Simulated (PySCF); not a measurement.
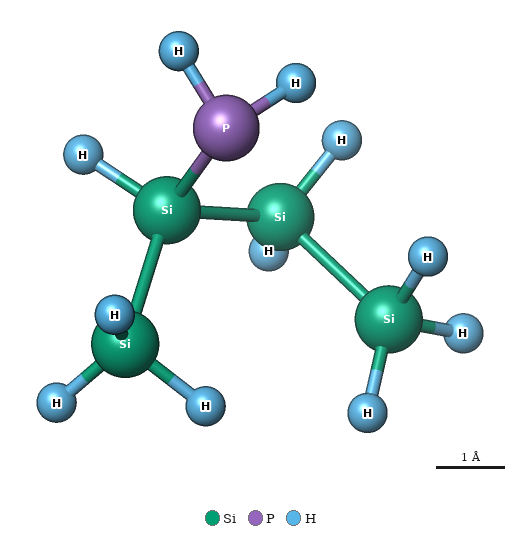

Figure 1. The structure (ball-and-stick view, seen at a tilt).

## Run report: Si4PH11, NMR shielding calculation

- system: Si4PH11
- method: GIAO PBE0/pcSseg-1 NMR shielding, non-relativistic, gas phase (PySCF 2.14.0)

The geometry comes from this level: GFN2-xTB, MD frame at 800 fs, 300 K. It belongs to a series of runs on one base structure; here: MD frame at 800 fs, 300 K. Figures and captions count atoms from 1; the log counts them from 0 in places.

### Input file
```
{"job": {"kind": "nmr", "xc": "PBE0", "basis": "pcSseg-1", "pop": false}, "charge": 0, "multiplicity": 1}
Si    -2.862600    -0.557200     0.388300
Si    -1.553500    -0.064200     2.346700
Si     0.599200     0.181400     1.579700
Si     1.396200    -1.226500    -0.214300
P      0.553200     2.155700     0.567500
H     -2.904400     0.830200    -0.161700
H     -2.495100    -1.595600    -0.722300
H     -4.276400    -0.820100     0.781300
H     -2.374700     1.061400     2.890500
H     -1.967000    -1.104500     3.263600
H      1.695300     0.396300     2.642300
H      2.121600    -0.324900    -1.119200
H      2.030500    -2.486800     0.088600
H      0.144900    -1.742300    -0.903500
H     -0.570500     2.762100     1.144600
H      1.313600     2.926000     1.369800
```

The first line tells a small driver script what to run in PySCF; the rest is the geometry in Å.

Run on 1 CPU thread, shared host.

Launch command:
```bash
OMP_NUM_THREADS=1 python <driver script> task.json out
```

### The program's output
```
coarse grid: 14944 points
cycle   1  E = -1505.1728304227  dE = -2.270e-01  |g| = 2.044e-01  |ddm| = 3.514e+00
cycle   2  E = -1505.1756712334  dE = -2.841e-03  |g| = 1.720e-01  |ddm| = 5.763e-01
cycle   3  E = -1505.1852054439  dE = -9.534e-03  |g| = 3.639e-02  |ddm| = 3.418e-01
cycle   4  E = -1505.1856345574  dE = -4.291e-04  |g| = 7.384e-03  |ddm| = 6.513e-02
cycle   5  E = -1505.1856499302  dE = -1.537e-05  |g| = 2.852e-03  |ddm| = 1.545e-02
cycle   6  E = -1505.1856522635  dE = -2.333e-06  |g| = 3.961e-04  |ddm| = 5.185e-03
final grid: 118728 points
cycle   7  E = -1505.2118253785  dE = -1.347e-05  |g| = 2.524e-03  |ddm| = 1.904e-02
cycle   8  E = -1505.2118253757  dE =  2.784e-09  |g| = 1.955e-03  |ddm| = 5.295e-03
cycle   9  E = -1505.2118263349  dE = -9.592e-07  |g| = 3.791e-04  |ddm| = 3.281e-03
cycle  10  E = -1505.2118263899  dE = -5.495e-08  |g| = 5.787e-05  |ddm| = 7.199e-04
cycle  11  E = -1505.2118263909  dE = -1.065e-09  |g| = 1.420e-05  |ddm| = 1.076e-04
cycle  12  E = -1505.2118263910  dE = -5.684e-11  |g| = 2.932e-06  |ddm| = 2.844e-05
```

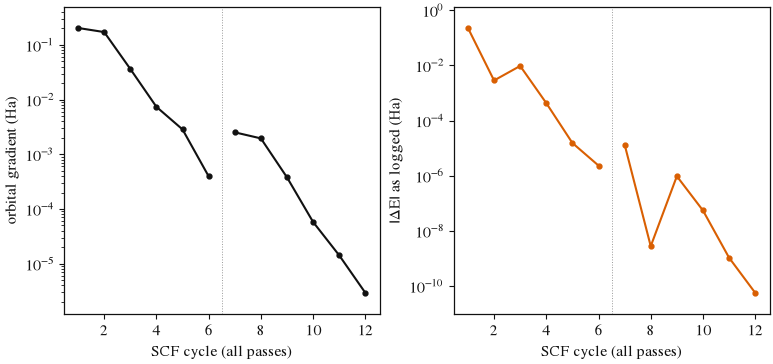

Figure 2. Convergence of the self-consistent field: orbital gradient and size of the energy change against the SCF cycle. The dotted line marks the change from a coarse to the final integration grid. The first 6 cycles use a coarse grid, the final grid takes over at cycle 7, and the field converges after 12 cycles in all.

```
converged SCF energy = -1505.2118263910

GIAO shielding tensors (ppm)
atom      isotropic    diamagn.    paramagn.     s11        s22        s33       span
  0 Si     459.590     879.171    -419.580    413.916    466.925    497.930     84.014
  1 Si     463.632     880.527    -416.895    400.452    483.660    506.783    106.331
  2 Si     466.033     880.777    -414.744    430.828    456.457    510.814     79.985
  3 Si     440.533     880.264    -439.730    388.847    446.332    486.421     97.575
  4 P      604.495     968.625    -364.130    485.218    657.932    670.334    185.117
  5 H       27.586      29.560      -1.975     23.872     26.939     31.947      8.075
  6 H       26.608      27.645      -1.036     22.403     26.267     31.155      8.752
  7 H       27.697      28.177      -0.480     23.818     25.164     34.109     10.291
  8 H       27.811      29.363      -1.552     24.288     25.380     33.764      9.476
  9 H       28.077      29.309      -1.232     24.312     24.939     34.981     10.669
 10 H       26.439      28.342      -1.903     22.260     24.148     32.909     10.649
 11 H       27.933      29.173      -1.240     24.036     26.588     33.175      9.139
 12 H       28.047      29.456      -1.408     24.372     25.230     34.540     10.167
 13 H       27.092      29.834      -2.742     22.793     27.318     31.165      8.372
 14 H       30.093      31.094      -1.001     23.652     29.191     37.435     13.783
 15 H       30.559      31.261      -0.701     24.860     27.034     39.784     14.925
```

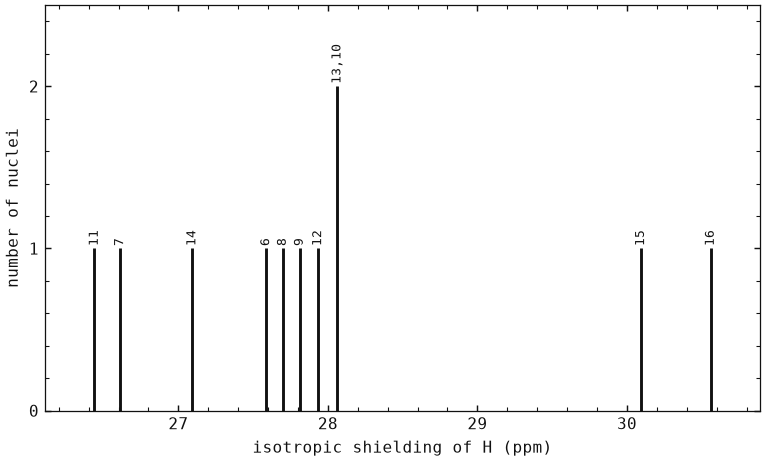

Figure 3. Isotropic shieldings of the hydrogen nuclei in this fixed geometry, labelled by atom number; shielding grows to the right, so chemical shift grows to the left. The least shielded is H11 (26.4 ppm), the most shielded H16 (30.6 ppm).

### Key numbers

```json
{"quantity": "outcome", "value": "converged"}
{"quantity": "total energy", "value": "−1505.211826 hartree"}
{"quantity": "HOMO", "value": "−7.15 eV"}
{"quantity": "LUMO", "value": "−1.16 eV"}
{"quantity": "dipole moment", "value": "1.77 D"}
{"quantity": "isotropic shielding, Si", "value": "440.5 to 466.0 ppm"}
{"quantity": "isotropic shielding, P", "value": "604.5 ppm"}
{"quantity": "isotropic shielding, H", "value": "26.4 to 30.6 ppm"}
{"quantity": "wall time", "value": "57 s"}
{"quantity": "peak memory", "value": "0.86 GiB"}
```

Hardware used: one thread of Intel Xeon at 2.5 GHz. The machine was shared with other jobs.
